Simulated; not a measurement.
| atom | x (Å) | y (Å) | z (Å) |
| --- | --- | --- | --- |
| C | -3.5030 | -0.9867 | 0.7419 |
| C | -2.2705 | -0.9415 | 0.4111 |
| C | -0.9373 | -0.7036 | 0.2766 |
| F | -0.3703 | 0.2169 | 1.1899 |
| K | -2.6491 | 0.7886 | 2.5770 |
| H | -0.1773 | -1.0829 | -0.4059 |

Geometry: r2SCAN-D4/def2-SVP.

The calculation used isolated molecule in a Gaussian basis; Kohn-Sham density functional theory, functional PBE0.

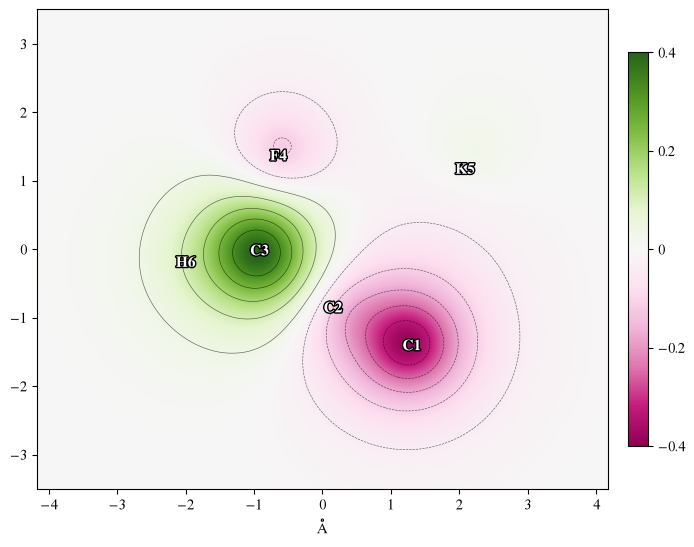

C3HFK (doublet). One frontier orbital on a plane 0.8 Å above the molecular plane (values in Å⁻³ᐟ²; the overall sign is arbitrary).

Which orbital is it: HOMO (α) or LUMO (α)?

The HOMO (α), at −4.58 eV. Its weight (Hirshfeld) is mainly on C1 (about 40 %), C3 (about 35 %), C2 (about 15 %) and F4 (about 5 %); it changes sign across the molecular plane (π type); π-bonding across C1–C2; π-antibonding (a node) across C2–C3.

The run behind this (6 atoms in its input) took 9 s on 2 threads of Intel Xeon at 2.7 GHz. Command: `dft run input.yaml --threads 2 --pin off --max-ram 4350MiB --events-out events.jsonl --progress --plain --runs-dir runs`. The host was shared with other jobs. The program was a development build.
